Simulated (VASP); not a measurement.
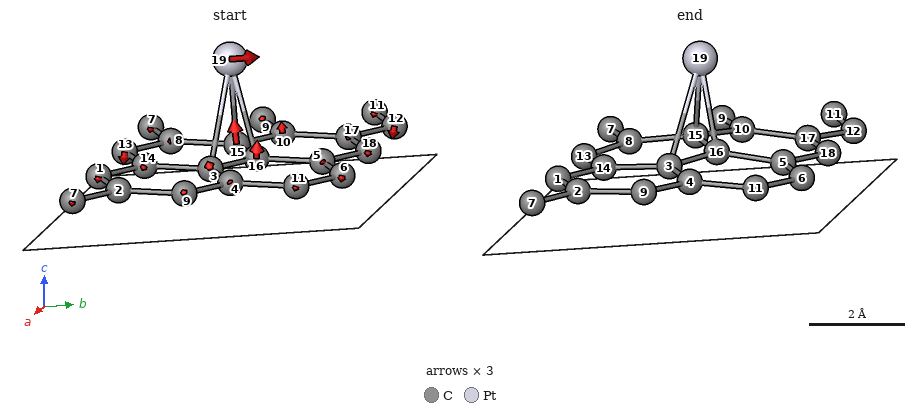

The structure of a slab of composition PtC₁₈ before (left) and after (right) a relaxation, at one scale. The red arrows give the displacements, 3 times their true length.

Style: ball-and-stick. Shown: the cell of the calculation, outlined in the plane, without the vacuum (origin shifted), slightly off an axis.

The run lets the atoms move in a fixed cell.

All numbers below come from VASP, Kohn-Sham DFT of a periodic cell, PBEsol, VASP PAW PBE potentials, recommended.

Input
```
SYSTEM = PtC18
ALGO = Fast
EDIFF = 1E-6
EDIFFG = -0.03
ENCUT = 520
GGA = PS
IBRION = 2
ISIF = 2
ISMEAR = 0
LASPH = .TRUE.
LCHARG = .FALSE.
LREAL = Auto
LWAVE = .FALSE.
NELM = 100
NSW = 80
PREC = Accurate
SIGMA = 0.02
```

Command:
```bash
cat potpaw_PBE.64/C/POTCAR potpaw_PBE.64/Pt/POTCAR > POTCAR
mpirun -np 1 vasp_std > vasp.out
```

Q: Describe what moved and what it gained.

A: The run was cut off at its time limit before the relaxation converged, so the last structure is only a point on the way. The energy falls by 0.375 eV per cell of the calculation in 16 geometry steps. The largest force component goes from 1.5 to 0.38 eV/Å. Pt19 moves most relative to the layer's centre: 0.24 Å within the plane. By element the largest moves are Pt 0.24 Å, C 0.20 Å. The cell doesn't change. Some distances before and after: C15–Pt19 2.392 → 2.166 Å, C16–Pt19 2.173 → 2.003 Å, C3–Pt19 2.469 → 2.528 Å, C15–C16 1.424 → 1.460 Å. Among the angles between lasting bonds that change: C8–C15–Pt19 92.9° → 105.7°, C3–C16–Pt19 83.9° → 92.9°, C14–C3–Pt19 92.8° → 100.1°. At step 1 the optimiser overshot: the energy rose above the start, and later steps came back. It ran on 1 thread of Intel(R) Xeon(R) Platinum 8175M CPU @ 2.50GHz (Skylake/Cascade Lake), on a shared host.

The PBEsol relaxation behind this (19 atoms in its input) was stopped at its time limit after 62 min of wall time on one MPI rank of Intel Xeon Platinum 8175M (Skylake/Cascade Lake). The machine was shared with other jobs, which can slow a run.
